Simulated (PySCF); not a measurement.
# NH3: single-point calculation

- system: NH3, SMILES N
- method: wB97M-V/def2-TZVPP, RKS (PySCF 2.14.0)

The geometry was optimised with PBE0-D4/def2-TZVP.

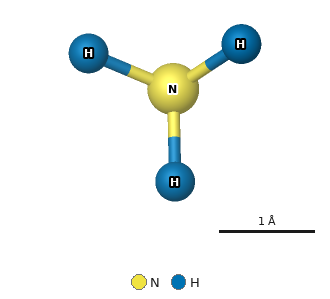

*The input geometry (ball-and-stick view, seen on its broad side).*

Bond lengths as drawn: H–N 1.01 Å.

### Input file (run.py)
```python
from pyscf import gto, dft

mol = gto.M(
    atom='N -0.052561 0.237076 0.112973; H 0.508381 -0.321724 0.744053; H -0.870764 -0.311232 -0.121989; H 0.483008 0.351427 -0.738701',
    verbose=3,
    max_memory=1860,
    charge=0,
    basis='def2-tzvpp',
    spin=0,
)

ks = dft.RKS(mol, xc='wb97m-v')
ks.conv_tol = 1e-10
ks.grids.level = 5
ks.nlcgrids.level = 1
ks.kernel()
if not ks.converged:
    ks = ks.newton().run(ks.mo_coeff, ks.mo_occ)

energy = ks.e_tot
print(f'total energy: {energy:.8f} hartree')
```

Run on 1 thread of Intel Xeon (Granite Rapids), 32 GiB of memory available, shared host.

Run as:
```bash
OMP_NUM_THREADS=1 python run.py
```

### The program's output
```
converged SCF energy = -56.5514068271548
total energy: -56.55140683 hartree
```

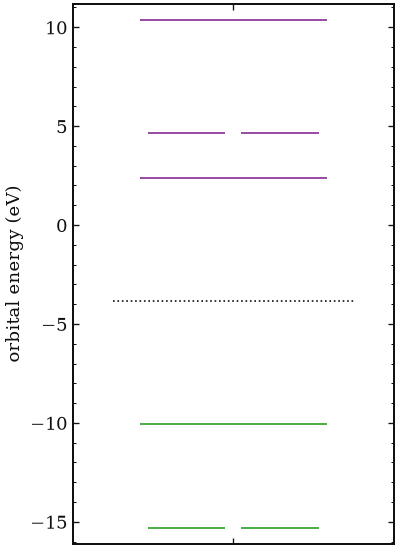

*Orbital energies near the frontier; the dotted line parts filled from empty levels, and levels within 0.02 eV of each other stand side by side.*

Highest filled −10.07 eV, lowest empty 2.37 eV, 12.44 eV apart.

### Summary

- outcome: converged
- total energy: −56.551407 hartree
- basis functions: 73
- HOMO: −10.07 eV
- LUMO: 2.37 eV
- dipole moment: 1.61 D
- wall time: 11 s
- peak memory: 0.37 GiB
